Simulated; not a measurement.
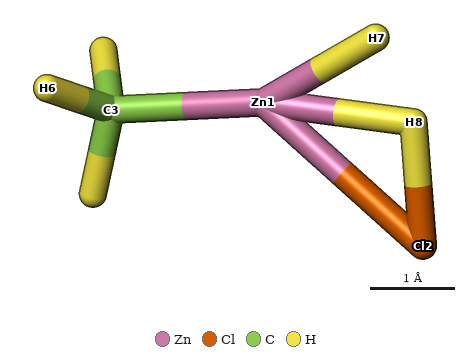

Fig. 1: The structure as given in the input (stick view, seen at a tilt; atoms are numbered from 1 in the order of the input). Sticks mark near contacts. Bond lengths as drawn: Cl–H 1.52 Å, Cl–Zn 2.58 Å, C–H 1.09 Å, C–Zn 1.99 Å and H–Zn 1.73 to 1.94 Å.

# Molecular dynamics of CH5ClZn (part 1 of 3)

System: CH5ClZn.
Method: RHF/def2-SVP.

It belongs to a series of runs on one base structure; here: dynamics from the highest image of the converged band. Figures and captions count atoms from 1; the log counts them from 0 in places.

Log:
```
Engine: dft, aarch64-unknown-linux-gnu
Functional definition: HF
  exchange = exact_x
  correlation = 0
926 factors; integrals over basis functions are off by at most 3.3e-4 eV
mean field evaluation 1: about -61974.8304 eV, gradient 2.6e1 eV
mean field evaluation 2: about -61975.0105 eV, gradient 2.6e1 eV
mean field evaluation 4: about -61976.9963 eV, gradient 3.0e0 eV
mean field evaluation 8: about -61977.0225 eV, gradient 1.5e-4 eV
mean field -61977.02246463 eV, -2277.6135660405 hartree, gradient 2.6e-5 eV, S^2 0.000000; 0 other end points of the search recorded, 0 dependent functions left out
the calculation of the forces begins
reference -61977.02246463 eV, -2277.6135660405 hartree; 29, 29 occupied and 59, 59 virtual orbitals, 926 factors
md step     0: t =     0.00 fs  T =   300.0 K  F+E_penalty+E_count = -61977.02246463 eV  E_kin = 0.232668 eV  conserved = -61976.78979663 eV  (34 SCF iters)
these checks for a lower state are left out or cut short: starts, cluster_reference, orbital_swaps, neighbouring_geometries, increment
926 factors; integrals over basis functions are off by at most 3.4e-4 eV
mean field evaluation 16: about -61977.0179 eV, gradient 1.1e-2 eV
mean field -61977.01785171 eV, -2277.6133965189 hartree, gradient 8.1e-6 eV, S^2 0.000000; 0 other end points of the search recorded, 0 dependent functions left out
the calculation of the forces begins
reference -61977.01785171 eV, -2277.6133965189 hartree; 29, 29 occupied and 59, 59 virtual orbitals, 926 factors
md step     1: t =     0.50 fs  T =   294.1 K  F+E_penalty+E_count = -61977.01785171 eV  E_kin = 0.228126 eV  conserved = -61976.78972551 eV  (37 SCF iters)
[... from here on the SCF iterations and repeated set-up lines of each step are left out, up to the last step ...]
md step     2: t =     1.00 fs  T =   278.3 K  F+E_penalty+E_count = -61977.00540026 eV  E_kin = 0.215825 eV  conserved = -61976.78957526 eV  (36 SCF iters)
md step     3: t =     1.50 fs  T =   255.3 K  F+E_penalty+E_count = -61976.98741680 eV  E_kin = 0.198029 eV  conserved = -61976.78938794 eV  (37 SCF iters)
md step     4: t =     2.00 fs  T =   229.0 K  F+E_penalty+E_count = -61976.96682180 eV  E_kin = 0.177616 eV  conserved = -61976.78920557 eV  (37 SCF iters)
md step     5: t =     2.50 fs  T =   203.0 K  F+E_penalty+E_count = -61976.94648356 eV  E_kin = 0.157423 eV  conserved = -61976.78906072 eV  (37 SCF iters)
md step     6: t =     3.00 fs  T =   180.2 K  F+E_penalty+E_count = -61976.92869144 eV  E_kin = 0.139719 eV  conserved = -61976.78897287 eV  (38 SCF iters)
md step     7: t =     3.50 fs  T =   162.3 K  F+E_penalty+E_count = -61976.91483713 eV  E_kin = 0.125890 eV  conserved = -61976.78894694 eV  (38 SCF iters)
md step     8: t =     4.00 fs  T =   150.0 K  F+E_penalty+E_count = -61976.90533134 eV  E_kin = 0.116357 eV  conserved = -61976.78897397 eV  (29 SCF iters)
md step     9: t =     4.50 fs  T =   142.8 K  F+E_penalty+E_count = -61976.89975777 eV  E_kin = 0.110728 eV  conserved = -61976.78903017 eV  (37 SCF iters)
md step    10: t =     5.00 fs  T =   139.5 K  F+E_penalty+E_count = -61976.89725501 eV  E_kin = 0.108174 eV  conserved = -61976.78908127 eV  (37 SCF iters)
md step    11: t =     5.50 fs  T =   139.2 K  F+E_penalty+E_count = -61976.89706063 eV  E_kin = 0.107970 eV  conserved = -61976.78909049 eV  (38 SCF iters)
md step    12: t =     6.00 fs  T =   141.9 K  F+E_penalty+E_count = -61976.89907781 eV  E_kin = 0.110044 eV  conserved = -61976.78903402 eV  (37 SCF iters)
md step    13: t =     6.50 fs  T =   148.7 K  F+E_penalty+E_count = -61976.90423094 eV  E_kin = 0.115314 eV  conserved = -61976.78891701 eV  (37 SCF iters)
md step    14: t =     7.00 fs  T =   161.9 K  F+E_penalty+E_count = -61976.91436647 eV  E_kin = 0.125584 eV  conserved = -61976.78878231 eV  (38 SCF iters)
md step    15: t =     7.50 fs  T =   184.2 K  F+E_penalty+E_count = -61976.93159360 eV  E_kin = 0.142895 eV  conserved = -61976.78869876 eV  (38 SCF iters)
md step    16: t =     8.00 fs  T =   217.3 K  F+E_penalty+E_count = -61976.95725371 eV  E_kin = 0.168521 eV  conserved = -61976.78873257 eV  (38 SCF iters)
md step    17: t =     8.50 fs  T =   260.5 K  F+E_penalty+E_count = -61976.99095398 eV  E_kin = 0.202032 eV  conserved = -61976.78892158 eV  (38 SCF iters)
md step    18: t =     9.00 fs  T =   310.5 K  F+E_penalty+E_count = -61977.03005235 eV  E_kin = 0.240778 eV  conserved = -61976.78927469 eV  (36 SCF iters)
md step    19: t =     9.50 fs  T =   360.8 K  F+E_penalty+E_count = -61977.06961873 eV  E_kin = 0.279825 eV  conserved = -61976.78979378 eV  (38 SCF iters)
md step    20: t =    10.00 fs  T =   402.5 K  F+E_penalty+E_count = -61977.10260255 eV  E_kin = 0.312131 eV  conserved = -61976.79047191 eV  (38 SCF iters)
md step    21: t =    10.50 fs  T =   424.3 K  F+E_penalty+E_count = -61977.12028213 eV  E_kin = 0.329075 eV  conserved = -61976.79120690 eV  (38 SCF iters)
md step    22: t =    11.00 fs  T =   416.0 K  F+E_penalty+E_count = -61977.11426158 eV  E_kin = 0.322637 eV  conserved = -61976.79162476 eV  (38 SCF iters)
md step    23: t =    11.50 fs  T =   375.6 K  F+E_penalty+E_count = -61977.08230905 eV  E_kin = 0.291270 eV  conserved = -61976.79103867 eV  (38 SCF iters)
md step    24: t =    12.00 fs  T =   320.6 K  F+E_penalty+E_count = -61977.03772019 eV  E_kin = 0.248630 eV  conserved = -61976.78909060 eV  (37 SCF iters)
md step    25: t =    12.50 fs  T =   290.5 K  F+E_penalty+E_count = -61977.01228658 eV  E_kin = 0.225323 eV  conserved = -61976.78696329 eV  (36 SCF iters)
md step    26: t =    13.00 fs  T =   323.4 K  F+E_penalty+E_count = -61977.03768302 eV  E_kin = 0.250817 eV  conserved = -61976.78686613 eV  (37 SCF iters)
md step    27: t =    13.50 fs  T =   420.4 K  F+E_penalty+E_count = -61977.11509783 eV  E_kin = 0.326048 eV  conserved = -61976.78905000 eV  (38 SCF iters)
md step    28: t =    14.00 fs  T =   542.5 K  F+E_penalty+E_count = -61977.21211028 eV  E_kin = 0.420749 eV  conserved = -61976.79136135 eV  (37 SCF iters)
md step    29: t =    14.50 fs  T =   644.9 K  F+E_penalty+E_count = -61977.29237349 eV  E_kin = 0.500141 eV  conserved = -61976.79223293 eV  (38 SCF iters)
md step    30: t =    15.00 fs  T =   706.2 K  F+E_penalty+E_count = -61977.33948961 eV  E_kin = 0.547681 eV  conserved = -61976.79180855 eV  (38 SCF iters)
md step    31: t =    15.50 fs  T =   730.3 K  F+E_penalty+E_count = -61977.35719477 eV  E_kin = 0.566366 eV  conserved = -61976.79082842 eV  (38 SCF iters)
md step    32: t =    16.00 fs  T =   734.2 K  F+E_penalty+E_count = -61977.35918253 eV  E_kin = 0.569392 eV  conserved = -61976.78979028 eV  (38 SCF iters)
md step    33: t =    16.50 fs  T =   737.9 K  F+E_penalty+E_count = -61977.36118809 eV  E_kin = 0.572298 eV  conserved = -61976.78888971 eV  (38 SCF iters)
md step    34: t =    17.00 fs  T =   759.6 K  F+E_penalty+E_count = -61977.37731929 eV  E_kin = 0.589106 eV  conserved = -61976.78821296 eV  (39 SCF iters)
md step    35: t =    17.50 fs  T =   812.8 K  F+E_penalty+E_count = -61977.41822153 eV  E_kin = 0.630337 eV  conserved = -61976.78788449 eV  (38 SCF iters)
md step    36: t =    18.00 fs  T =   903.6 K  F+E_penalty+E_count = -61977.48893623 eV  E_kin = 0.700820 eV  conserved = -61976.78811590 eV  (36 SCF iters)
md step    37: t =    18.50 fs  T =  1027.0 K  F+E_penalty+E_count = -61977.58570590 eV  E_kin = 0.796539 eV  conserved = -61976.78916710 eV  (36 SCF iters)
md step    38: t =    19.00 fs  T =  1162.1 K  F+E_penalty+E_count = -61977.69245190 eV  E_kin = 0.901284 eV  conserved = -61976.79116837 eV  (35 SCF iters)
md step    39: t =    19.50 fs  T =  1271.7 K  F+E_penalty+E_count = -61977.77992223 eV  E_kin = 0.986251 eV  conserved = -61976.79367092 eV  (36 SCF iters)
md step    40: t =    20.00 fs  T =  1314.4 K  F+E_penalty+E_count = -61977.81439623 eV  E_kin = 1.019413 eV  conserved = -61976.79498343 eV  (36 SCF iters)
md step    41: t =    20.50 fs  T =  1278.4 K  F+E_penalty+E_count = -61977.78412388 eV  E_kin = 0.991494 eV  conserved = -61976.79262999 eV  (37 SCF iters)
md step    42: t =    21.00 fs  T =  1217.8 K  F+E_penalty+E_count = -61977.73177467 eV  E_kin = 0.944469 eV  conserved = -61976.78730573 eV  (36 SCF iters)
md step    43: t =    21.50 fs  T =  1225.6 K  F+E_penalty+E_count = -61977.73611663 eV  E_kin = 0.950531 eV  conserved = -61976.78558608 eV  (36 SCF iters)
md step    44: t =    22.00 fs  T =  1329.4 K  F+E_penalty+E_count = -61977.82109385 eV  E_kin = 1.031022 eV  conserved = -61976.79007227 eV  (38 SCF iters)
md step    45: t =    22.50 fs  T =  1454.6 K  F+E_penalty+E_count = -61977.92252751 eV  E_kin = 1.128118 eV  conserved = -61976.79440917 eV  (36 SCF iters)
md step    46: t =    23.00 fs  T =  1518.2 K  F+E_penalty+E_count = -61977.97210560 eV  E_kin = 1.177449 eV  conserved = -61976.79465709 eV  (36 SCF iters)
md step    47: t =    23.50 fs  T =  1503.3 K  F+E_penalty+E_count = -61977.95833212 eV  E_kin = 1.165927 eV  conserved = -61976.79240545 eV  (37 SCF iters)
md step    48: t =    24.00 fs  T =  1444.8 K  F+E_penalty+E_count = -61977.91043041 eV  E_kin = 1.120496 eV  conserved = -61976.78993486 eV  (37 SCF iters)
md step    49: t =    24.50 fs  T =  1388.2 K  F+E_penalty+E_count = -61977.86490064 eV  E_kin = 1.076658 eV  conserved = -61976.78824234 eV  (38 SCF iters)
md step    50: t =    25.00 fs  T =  1367.6 K  F+E_penalty+E_count = -61977.84815412 eV  E_kin = 1.060652 eV  conserved = -61976.78750242 eV  (37 SCF iters)
md step    51: t =    25.50 fs  T =  1398.1 K  F+E_penalty+E_count = -61977.87204205 eV  E_kin = 1.084347 eV  conserved = -61976.78769462 eV  (37 SCF iters)
md step    52: t =    26.00 fs  T =  1475.8 K  F+E_penalty+E_count = -61977.93342516 eV  E_kin = 1.144556 eV  conserved = -61976.78886916 eV  (36 SCF iters)
md step    53: t =    26.50 fs  T =  1576.3 K  F+E_penalty+E_count = -61978.01362752 eV  E_kin = 1.222545 eV  conserved = -61976.79108252 eV  (36 SCF iters)
md step    54: t =    27.00 fs  T =  1656.9 K  F+E_penalty+E_count = -61978.07891869 eV  E_kin = 1.284995 eV  conserved = -61976.79392410 eV  (36 SCF iters)
md step    55: t =    27.50 fs  T =  1668.2 K  F+E_penalty+E_count = -61978.08942640 eV  E_kin = 1.293808 eV  conserved = -61976.79561803 eV  (36 SCF iters)
md step    56: t =    28.00 fs  T =  1592.5 K  F+E_penalty+E_count = -61978.02817146 eV  E_kin = 1.235057 eV  conserved = -61976.79311457 eV  (37 SCF iters)
md step    57: t =    28.50 fs  T =  1489.7 K  F+E_penalty+E_count = -61977.94208760 eV  E_kin = 1.155372 eV  conserved = -61976.78671543 eV  (37 SCF iters)
md step    58: t =    29.00 fs  T =  1472.8 K  F+E_penalty+E_count = -61977.92669141 eV  E_kin = 1.142272 eV  conserved = -61976.78441958 eV  (36 SCF iters)
md step    59: t =    29.50 fs  T =  1578.4 K  F+E_penalty+E_count = -61978.01402540 eV  E_kin = 1.224108 eV  conserved = -61976.78991728 eV  (38 SCF iters)
md step    60: t =    30.00 fs  T =  1715.2 K  F+E_penalty+E_count = -61978.12541984 eV  E_kin = 1.330235 eV  conserved = -61976.79518496 eV  (37 SCF iters)
md step    61: t =    30.50 fs  T =  1781.6 K  F+E_penalty+E_count = -61978.17711378 eV  E_kin = 1.381724 eV  conserved = -61976.79539017 eV  (37 SCF iters)
md step    62: t =    31.00 fs  T =  1757.7 K  F+E_penalty+E_count = -61978.15590936 eV  E_kin = 1.363225 eV  conserved = -61976.79268481 eV  (37 SCF iters)
md step    63: t =    31.50 fs  T =  1685.3 K  F+E_penalty+E_count = -61978.09690211 eV  E_kin = 1.307086 eV  conserved = -61976.78981593 eV  (37 SCF iters)
md step    64: t =    32.00 fs  T =  1617.9 K  F+E_penalty+E_count = -61978.04264345 eV  E_kin = 1.254751 eV  conserved = -61976.78789207 eV  (39 SCF iters)
md step    65: t =    32.50 fs  T =  1593.9 K  F+E_penalty+E_count = -61978.02328196 eV  E_kin = 1.236194 eV  conserved = -61976.78708816 eV  (40 SCF iters)
md step    66: t =    33.00 fs  T =  1630.2 K  F+E_penalty+E_count = -61978.05173218 eV  E_kin = 1.264346 eV  conserved = -61976.78738609 eV  (40 SCF iters)
md step    67: t =    33.50 fs  T =  1720.4 K  F+E_penalty+E_count = -61978.12313908 eV  E_kin = 1.334298 eV  conserved = -61976.78884154 eV  (39 SCF iters)
md step    68: t =    34.00 fs  T =  1834.8 K  F+E_penalty+E_count = -61978.21442137 eV  E_kin = 1.422983 eV  conserved = -61976.79143802 eV  (40 SCF iters)
md step    69: t =    34.50 fs  T =  1923.5 K  F+E_penalty+E_count = -61978.28626541 eV  E_kin = 1.491801 eV  conserved = -61976.79446414 eV  (39 SCF iters)
md step    70: t =    35.00 fs  T =  1935.8 K  F+E_penalty+E_count = -61978.29693535 eV  E_kin = 1.501337 eV  conserved = -61976.79559786 eV  (40 SCF iters)
md step    71: t =    35.50 fs  T =  1865.4 K  F+E_penalty+E_count = -61978.23857277 eV  E_kin = 1.446702 eV  conserved = -61976.79187088 eV  (39 SCF iters)
md step    72: t =    36.00 fs  T =  1790.8 K  F+E_penalty+E_count = -61978.17441200 eV  E_kin = 1.388849 eV  conserved = -61976.78556293 eV  (39 SCF iters)
md step    73: t =    36.50 fs  T =  1818.7 K  F+E_penalty+E_count = -61978.19602061 eV  E_kin = 1.410538 eV  conserved = -61976.78548219 eV  (40 SCF iters)
md step    74: t =    37.00 fs  T =  1950.4 K  F+E_penalty+E_count = -61978.30445620 eV  E_kin = 1.512653 eV  conserved = -61976.79180330 eV  (40 SCF iters)
md step    75: t =    37.50 fs  T =  2079.1 K  F+E_penalty+E_count = -61978.40812197 eV  E_kin = 1.612430 eV  conserved = -61976.79569185 eV  (39 SCF iters)
md step    76: t =    38.00 fs  T =  2123.6 K  F+E_penalty+E_count = -61978.44162339 eV  E_kin = 1.646986 eV  conserved = -61976.79463729 eV  (39 SCF iters)
md step    77: t =    38.50 fs  T =  2088.7 K  F+E_penalty+E_count = -61978.41150506 eV  E_kin = 1.619897 eV  conserved = -61976.79160784 eV  (61 SCF iters)
md step    78: t =    39.00 fs  T =  2025.0 K  F+E_penalty+E_count = -61978.35952071 eV  E_kin = 1.570540 eV  conserved = -61976.78898084 eV  (39 SCF iters)
md step    79: t =    39.50 fs  T =  1983.0 K  F+E_penalty+E_count = -61978.32544587 eV  E_kin = 1.537934 eV  conserved = -61976.78751151 eV  (40 SCF iters)
md step    80: t =    40.00 fs  T =  1992.6 K  F+E_penalty+E_count = -61978.33262210 eV  E_kin = 1.545410 eV  conserved = -61976.78721222 eV  (38 SCF iters)
md step    81: t =    40.50 fs  T =  2060.4 K  F+E_penalty+E_count = -61978.38597648 eV  E_kin = 1.597969 eV  conserved = -61976.78800735 eV  (38 SCF iters)
md step    82: t =    41.00 fs  T =  2169.8 K  F+E_penalty+E_count = -61978.47271701 eV  E_kin = 1.682819 eV  conserved = -61976.78989836 eV  (39 SCF iters)
md step    83: t =    41.50 fs  T =  2282.5 K  F+E_penalty+E_count = -61978.56295750 eV  E_kin = 1.770202 eV  conserved = -61976.79275520 eV  (38 SCF iters)
md step    84: t =    42.00 fs  T =  2345.0 K  F+E_penalty+E_count = -61978.61416259 eV  E_kin = 1.818680 eV  conserved = -61976.79548300 eV  (40 SCF iters)
md step    85: t =    42.50 fs  T =  2315.0 K  F+E_penalty+E_count = -61978.59071087 eV  E_kin = 1.795393 eV  conserved = -61976.79531758 eV  (39 SCF iters)
md step    86: t =    43.00 fs  T =  2211.2 K  F+E_penalty+E_count = -61978.50498782 eV  E_kin = 1.714941 eV  conserved = -61976.79004728 eV  (39 SCF iters)
md step    87: t =    43.50 fs  T =  2135.1 K  F+E_penalty+E_count = -61978.44041292 eV  E_kin = 1.655867 eV  conserved = -61976.78454630 eV  (39 SCF iters)
md step    88: t =    44.00 fs  T =  2176.9 K  F+E_penalty+E_count = -61978.47529971 eV  E_kin = 1.688349 eV  conserved = -61976.78695063 eV  (40 SCF iters)
md step    89: t =    44.50 fs  T =  2298.6 K  F+E_penalty+E_count = -61978.57617759 eV  E_kin = 1.782736 eV  conserved = -61976.79344199 eV  (39 SCF iters)
md step    90: t =    45.00 fs  T =  2386.4 K  F+E_penalty+E_count = -61978.64665049 eV  E_kin = 1.850762 eV  conserved = -61976.79588886 eV  (39 SCF iters)
md step    91: t =    45.50 fs  T =  2381.6 K  F+E_penalty+E_count = -61978.64110346 eV  E_kin = 1.847048 eV  conserved = -61976.79405533 eV  (39 SCF iters)
md step    92: t =    46.00 fs  T =  2305.5 K  F+E_penalty+E_count = -61978.57915104 eV  E_kin = 1.788064 eV  conserved = -61976.79108674 eV  (39 SCF iters)
md step    93: t =    46.50 fs  T =  2210.5 K  F+E_penalty+E_count = -61978.50315482 eV  E_kin = 1.714357 eV  conserved = -61976.78879758 eV  (38 SCF iters)
md step    94: t =    47.00 fs  T =  2141.4 K  F+E_penalty+E_count = -61978.44842313 eV  E_kin = 1.660811 eV  conserved = -61976.78761254 eV  (39 SCF iters)
md step    95: t =    47.50 fs  T =  2122.9 K  F+E_penalty+E_count = -61978.43396584 eV  E_kin = 1.646468 eV  conserved = -61976.78749768 eV  (39 SCF iters)
md step    96: t =    48.00 fs  T =  2157.4 K  F+E_penalty+E_count = -61978.46163307 eV  E_kin = 1.673173 eV  conserved = -61976.78845993 eV  (39 SCF iters)
md step    97: t =    48.50 fs  T =  2224.7 K  F+E_penalty+E_count = -61978.51596268 eV  E_kin = 1.725409 eV  conserved = -61976.79055318 eV  (39 SCF iters)
md step    98: t =    49.00 fs  T =  2283.3 K  F+E_penalty+E_count = -61978.56433457 eV  E_kin = 1.770825 eV  conserved = -61976.79350970 eV  (39 SCF iters)
md step    99: t =    49.50 fs  T =  2279.7 K  F+E_penalty+E_count = -61978.56384591 eV  E_kin = 1.768070 eV  conserved = -61976.79577621 eV  (39 SCF iters)
md step   100: t =    50.00 fs  T =  2183.3 K  F+E_penalty+E_count = -61978.48750327 eV  E_kin = 1.693270 eV  conserved = -61976.79423358 eV  (39 SCF iters)
md step   101: t =    50.50 fs  T =  2037.1 K  F+E_penalty+E_count = -61978.36794291 eV  E_kin = 1.579875 eV  conserved = -61976.78806760 eV  (39 SCF iters)
md step   102: t =    51.00 fs  T =  1951.9 K  F+E_penalty+E_count = -61978.29834694 eV  E_kin = 1.513851 eV  conserved = -61976.78449588 eV  (39 SCF iters)
md step   103: t =    51.50 fs  T =  1985.1 K  F+E_penalty+E_count = -61978.32871985 eV  E_kin = 1.539575 eV  conserved = -61976.78914462 eV  (39 SCF iters)
md step   104: t =    52.00 fs  T =  2061.3 K  F+E_penalty+E_count = -61978.39358795 eV  E_kin = 1.598668 eV  conserved = -61976.79491984 eV  (39 SCF iters)
md step   105: t =    52.50 fs  T =  2073.7 K  F+E_penalty+E_count = -61978.40398262 eV  E_kin = 1.608297 eV  conserved = -61976.79568600 eV  (39 SCF iters)
md step   106: t =    53.00 fs  T =  1993.0 K  F+E_penalty+E_count = -61978.33875830 eV  E_kin = 1.545701 eV  conserved = -61976.79305747 eV  (39 SCF iters)
md step   107: t =    53.50 fs  T =  1858.4 K  F+E_penalty+E_count = -61978.23135502 eV  E_kin = 1.441318 eV  conserved = -61976.79003660 eV  (39 SCF iters)
md step   108: t =    54.00 fs  T =  1725.7 K  F+E_penalty+E_count = -61978.12637664 eV  E_kin = 1.338415 eV  conserved = -61976.78796135 eV  (39 SCF iters)
md step   109: t =    54.50 fs  T =  1636.6 K  F+E_penalty+E_count = -61978.05634236 eV  E_kin = 1.269281 eV  conserved = -61976.78706095 eV  (64 SCF iters)
md step   110: t =    55.00 fs  T =  1609.8 K  F+E_penalty+E_count = -61978.03578736 eV  E_kin = 1.248494 eV  conserved = -61976.78729309 eV  (40 SCF iters)
md step   111: t =    55.50 fs  T =  1640.5 K  F+E_penalty+E_count = -61978.06094994 eV  E_kin = 1.272271 eV  conserved = -61976.78867937 eV  (39 SCF iters)
md step   112: t =    56.00 fs  T =  1700.1 K  F+E_penalty+E_count = -61978.10972035 eV  E_kin = 1.318511 eV  conserved = -61976.79120979 eV  (38 SCF iters)
md step   113: t =    56.50 fs  T =  1739.6 K  F+E_penalty+E_count = -61978.14340085 eV  E_kin = 1.349126 eV  conserved = -61976.79427500 eV  (39 SCF iters)
md step   114: t =    57.00 fs  T =  1706.1 K  F+E_penalty+E_count = -61978.11892818 eV  E_kin = 1.323196 eV  conserved = -61976.79573263 eV  (35 SCF iters)
```

Timing: the run behind this (8 atoms in its input) took 5.2 min of wall time on one thread of Arm Neoverse V1, with a peak memory of 0.17 GiB. Launch command: `dft run input.yaml --threads 1 --pin off --max-ram 2048MiB --backend cpu --events-out ev --progress --plain --runs-dir out`. The host was shared, and the program was a development build.
